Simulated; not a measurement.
# States layer by layer in two layers of 1T-PbF₂

The density of states of two layers of 1T-PbF₂, projected onto the atoms of each layer (PBE-D4, 24 × 24 k-points in the plane). Symbols along the top name the layers, the dashed line is the valence edge. The brightest or darkest 1 % of values share one colour.

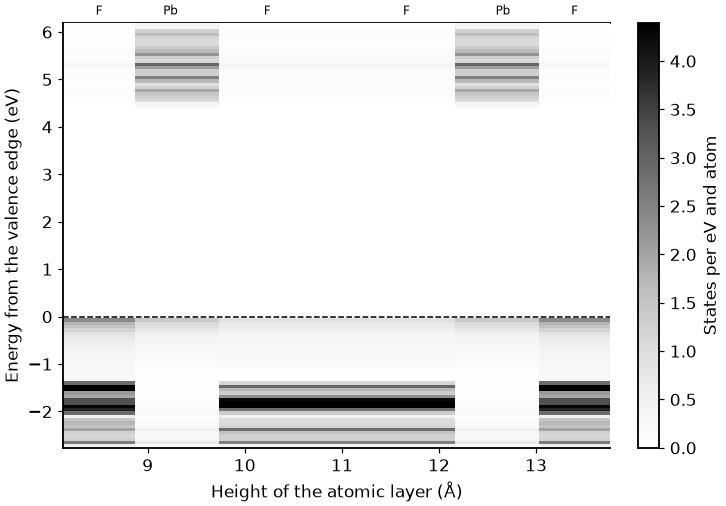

On this mesh of k-points the gap is 4.43 eV, and no layer has states in it. In the top 1 eV of the valence band the F layers at 8.5 and 13.4 Å have the most states per atom (0.82 per eV), in the lowest 1 eV of the conduction band the Pb layers at 9.2 and 12.7 Å (1.44). Spin–orbit coupling is left out. The sheet is a model: the run doesn't tell whether it can be made.

Unless a measurement is named, the values are calculated.

Cost of the run (SCF and DOS, PBE-D4, PbF2, 6 atoms, k-mesh 24×24×1, cutoff 600 eV): 2.8 min of wall time on 2 threads of Arm Neoverse N1, shared host.
